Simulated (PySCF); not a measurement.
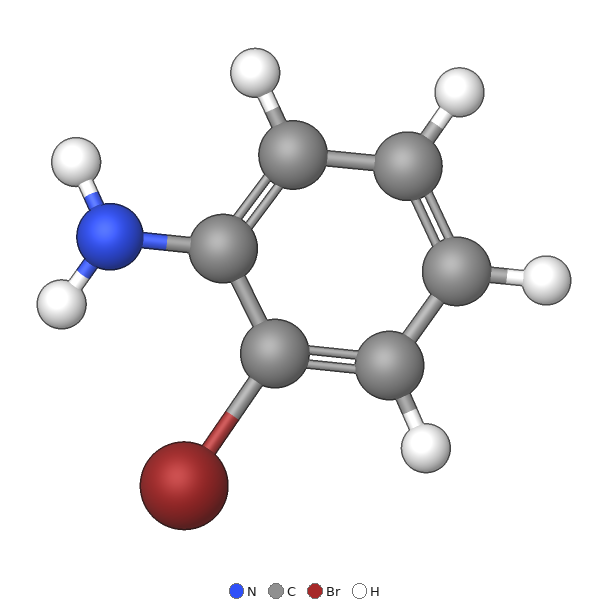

The picture shows a molecular structure as a ball-and-stick model. Multiple sticks mark multiple bonds (one Kekulé form).

Computed geometry: GFN2-xTB optimisation. No frequency run is at hand to confirm it as a minimum.

What does the picture show?

Formula C6H6BrN. SMILES: `Nc1ccccc1Br`. Independent rings (smallest set): 1 of 6 members, 1 of them aromatic. Among its groups: C–Br bond. Coordination, clear cases only: 6 C trigonal planar.

More results for the same structure follow; atom numbers are the same in all pictures, views and colours differ.

## Electronic properties

No frequency run is at hand to confirm it as a minimum. Method: B3LYP/pcJ-1 (pcSseg-1 on Br), gas phase (PySCF 2.14.0).

Predict the main results.

- dipole moment: 1.90 D
- HOMO energy (Kohn–Sham orbital): −5.85 eV
- LUMO energy (Kohn–Sham orbital): −0.48 eV
- HOMO–LUMO gap: 5.37 eV

## Spin–spin coupling

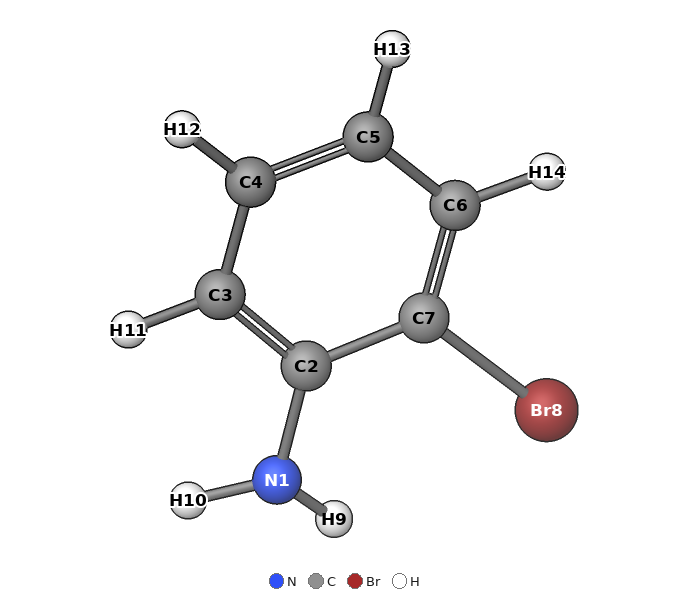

No frequency run is at hand to confirm it as a minimum. Level of theory: B3LYP/pcJ-1 (pcSseg-1 on Br) indirect spin-spin coupling, non-relativistic, gas phase (PySCF 2.14.0). Isotopes: 13C, 1H, 15N.

Give the spin–spin coupling constants of these pairs, with the number of bonds between them: N1/H10, N1/C2, N1/C3, N1/C7, N1/C4.

```
   pair  bonds apart  J (Hz)
N1, H10            1   −91.2
 N1, C2            1   −18.7
 N1, C3            2    −3.3
 N1, C7            2    −2.7
 N1, C4            3    −1.2
```

## Quadrupole coupling

No frequency run is at hand to confirm it as a minimum. Electric field gradients from the ground-state density, B3LYP/pcJ-1 (pcSseg-1 on Br) (PySCF 2.14.0), non-relativistic apart from any core potentials.

Give the largest field-gradient component, the quadrupole coupling constant and the asymmetry for 14N at N1 (Q = 20.44 mb), 79Br at Br8 (Q = 313 mb).

```tsv
atom	V_zz (a.u.)	e²qQ/h (MHz)	η
N1	−1.119	−5.38	0.13
Br8	7.679	564.8	0.02
```

The geometry is semi-empirical. Around Br such bond lengths and angles can be off by a tenth of an ångström or more and by several degrees, and values that hang on the shape move with them.

Cost: the PySCF run behind this (14 atoms in its input) took 91 s on one thread (processor not recorded).
